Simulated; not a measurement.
**ClInO···H2O: density, localisation and related maps**

Input

```
crystal:
  periodic: [false, false, false]
  atoms:
    - {symbol: In, position_ang: [-0.944266, 0.569660, 0.538377]}
    - {symbol: O, position_ang: [1.059682, -0.523143, -0.265246]}
    - {symbol: O, position_ang: [-1.503646, -1.143320, 0.105967]}
    - {symbol: H, position_ang: [0.348718, -1.203285, -0.374668]}
    - {symbol: Cl, position_ang: [-0.475713, 2.719892, 1.101063]}
    - {symbol: H, position_ang: [1.515324, -0.419805, -1.105491]}
basis:
  gaussian: {orbitals: def2-TZVPP}
hamiltonian: {xc: pbe0, dispersion: d4}
output: {orbitals: {seedname: orbitals}}
```

Launched as:

```sh
dft run in.yaml --threads 4 --pin off --events-out ev --progress --plain --max-ram 9574MiB
```

The product side of a reaction path; geometry: PBE0-D4/def2-TZVP; core potentials replace the inner electrons of In.

The calculation used RKS PBE0-D4/def2-TZVPP.

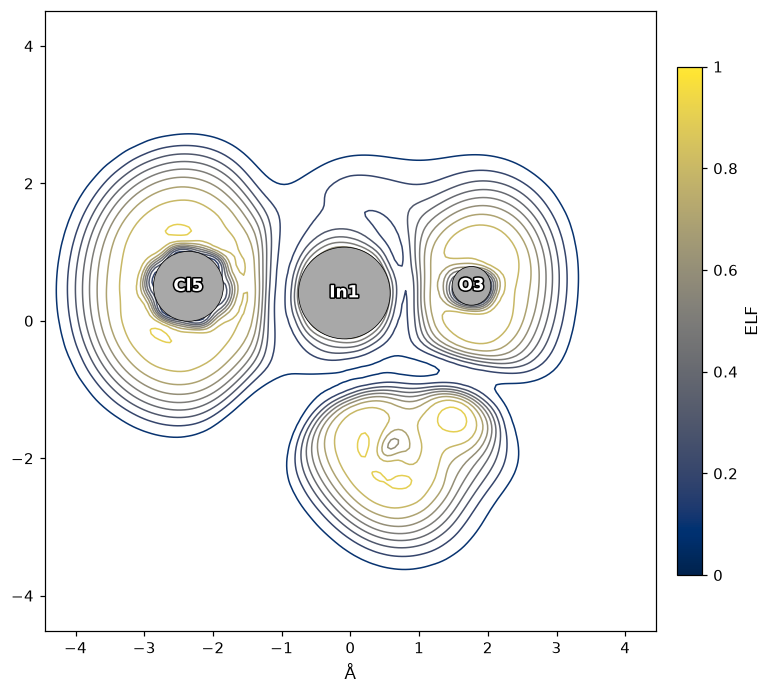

Figure 1. ELF on the plane of atoms O3, In1 and Cl5. Grey discs cover the atomic cores.

**Read the bonding off the picture.**

The section cuts through In, O and Cl sites. In–O (1.85 Å): the ELF peaks at about 0.70 in the valence shell of O, 0.6 Å from its nucleus, and drops to about 0.20 between the two atoms. In–Cl (2.27 Å): the ELF peaks at about 0.80 in the valence shell of Cl, 0.8 Å from its nucleus, and drops to about 0.15 between the two atoms. The ELF also peaks beside O2, Cl5 and O3, away from the bonds: lone-pair regions.

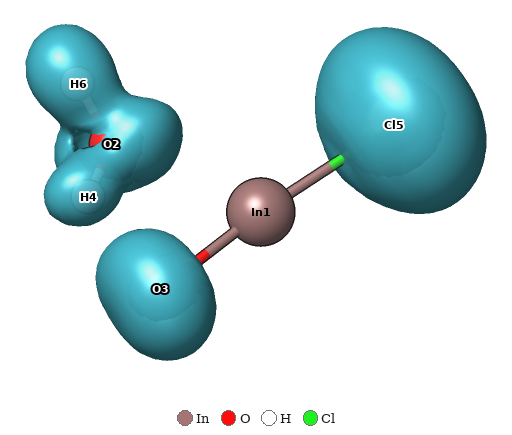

Figure 2. Isosurface of the ELF at 0.75 (cyan), seen at an oblique angle. Only the valence region is drawn (cores and ρ < 0.01 e/Å³ removed).

**Where are the electrons localised?**

The surface consists of one region wrapped around Cl (its valence shell), one region wrapped around O (its valence shell) and one joined region spread over several atoms (H, O), in which their bonds and any lone pairs are merged. Profiles from the grid: In1···O2 (2.42 Å): the ELF dips to about 0.10 between them.

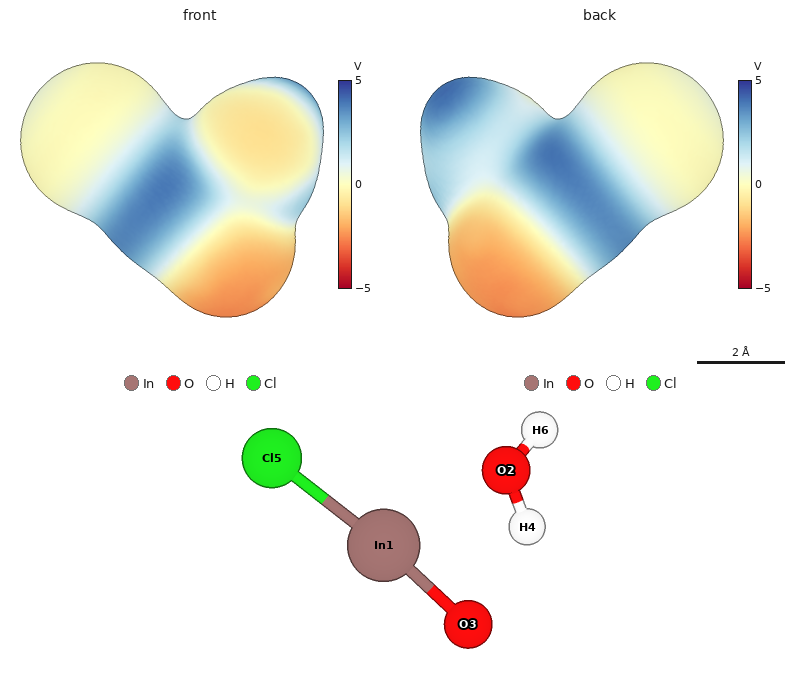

Figure 3. The molecular electrostatic potential painted on the density surface at 0.004 e/bohr³, seen from the front and from behind; red is negative and blue positive. The bare structure is drawn below in the same view.

**Describe the electrostatic potential map.**

The most negative region (about −2.6 V) lies over O3, the most positive (about +4.0 V) over In1 and H6. Cl5 shows a σ-hole: about +0.5 V at the tip opposite its bond, against about 0.0 V on its flanks. O3 is a likely acceptor of a hydrogen bond.

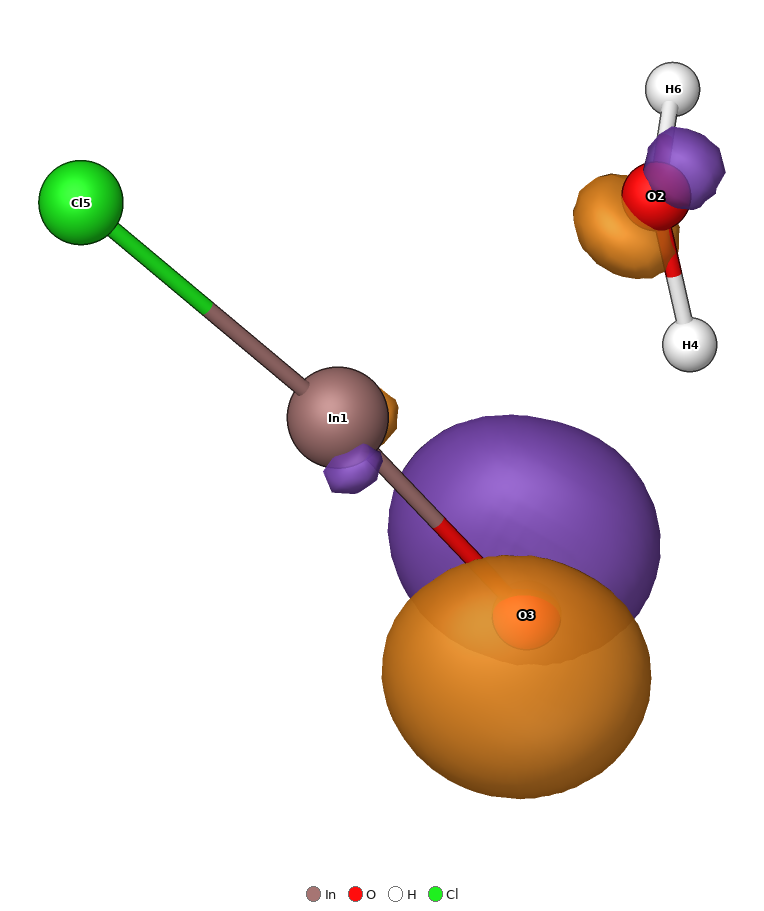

Figure 4. The HOMO at ±0.2 Å⁻³ᐟ² (orange and purple are the two phases), seen at a tilt.

**What is the character of this orbital?**

Its weight (Hirshfeld) is mainly on O3 (about 80 %) and In1 (about 15 %); largely a lone pair of O3. Its energy is −7.37 eV.

Cost: the PBE0-D4/def2-TZVPP run behind this (6 atoms in its input) took 2 s of wall time on 4 threads of Arm Neoverse V1. The host was shared, and the program was a development build.
